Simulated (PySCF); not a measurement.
# Atomic calculation, with input and output: Os³⁺

System: Os³⁺, configuration 1s2 2s2 2p6 3s2 3p6 3d10 4s2 4p6 4d10 4f14 5s2 5p6 5d5, multiplicity 6.
Method: unrestricted r2SCAN, x2c-TZVPPall, spin-free X2C-1e, Gaussian nucleus (PySCF).

### The input
```python
from pyscf import gto, scf, dft, mp, cc
import basis_set_exchange as bse
mol = gto.M(atom="Os 0 0 0", charge=3, spin=5, symmetry="D2h",
            basis=gto.basis.parse(bse.get_basis("x2c-TZVPPall", elements=["Os"], fmt="nwchem")),
            nucmod="G")
mf = dft.UKS(mol, xc="R2SCAN").sfx2c1e()
mf.irrep_nelec = {'Ag': (11, 9), 'B1g': (3, 2), 'B2g': (3, 2), 'B3g': (3, 2), 'Au': (1, 1), 'B1u': (6, 6), 'B2u': (6, 6), 'B3u': (6, 6)}
mf.kernel()
```

The script is an equivalent of what the driver set up; the driver started from orbitals of its own, so the log can be shorter than this script's would be, and it computed the properties (radii, ⟨L²⟩, response) afterwards. It held the occupations shell by shell, which the script's counts by irreducible representation don't always enforce.

### Output (extracts)
```
damping factor = 0
level_shift factor = 0
DIIS = <class 'pyscf.scf.diis.CDIIS'>
diis_start_cycle = 1
diis_space = 10
diis_damp = 0
SCF conv_tol = 1e-09
SCF conv_tol_grad = None
number electrons alpha = 39  beta = 34
XC functionals = R2SCAN
    J. W. Furness, A. D. Kaplan, J. Ning, J. P. Perdew, and J. Sun.,  J. Phys. Chem. Lett. 11, 8208-8215 (2020)
    J. W. Furness, A. D. Kaplan, J. Ning, J. P. Perdew, and J. Sun.,  J. Phys. Chem. Lett. 11, 9248-9248 (2020)
    J. W. Furness, A. D. Kaplan, J. Ning, J. P. Perdew, and J. Sun.,  J. Phys. Chem. Lett. 11, 8208-8215 (2020)
    J. W. Furness, A. D. Kaplan, J. Ning, J. P. Perdew, and J. Sun.,  J. Phys. Chem. Lett. 11, 9248-9248 (2020)
cycle= 1 E= -17253.5894521416  delta_E= -0.0198  |g|= 0.234  |ddm|= 0.254
cycle= 2 E= -17253.5893959994  delta_E= 5.61e-05  |g|= 0.219  |ddm|= 0.149
cycle= 3 E= -17253.5929297561  delta_E= -0.00353  |g|= 0.00874  |ddm|= 0.0816
cycle= 4 E= -17253.5929413377  delta_E= -1.16e-05  |g|= 0.000128  |ddm|= 0.00561
cycle= 5 E= -17253.59294134  delta_E= -2.24e-09  |g|= 1.62e-05  |ddm|= 9.78e-05
cycle= 6 E= -17253.59294134  delta_E= -1.82e-11  |g|= 1.18e-06  |ddm|= 1.25e-05
converged SCF energy = -17253.59294134  <S^2> = 8.7527293  2S+1 = 6.0009097
```

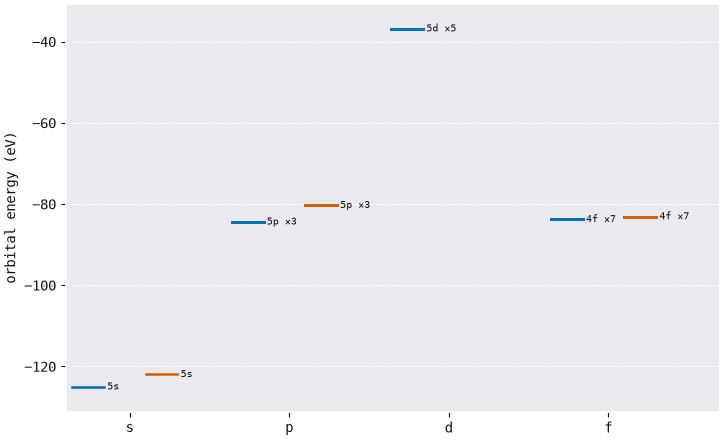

Figure 1. Orbital energies of the mean field, from the top down to −125.0 eV, by angular momentum, α spin at the left of each column and β at the right; ×n counts the orbitals under one label. The highest filled orbital is 5d α at −36.8 eV, the lowest empty one d β at −31.2 eV.

### Key numbers

| quantity | value |
| --- | --- |
| outcome | converged |
| total energy | −17253.5929 hartree |
| ⟨S²⟩ | 8.753 |
| SCF iterations | 6 |
| hardware | 1 CPU thread, shared host |
| CPU time | 12 s (integrals apart) |
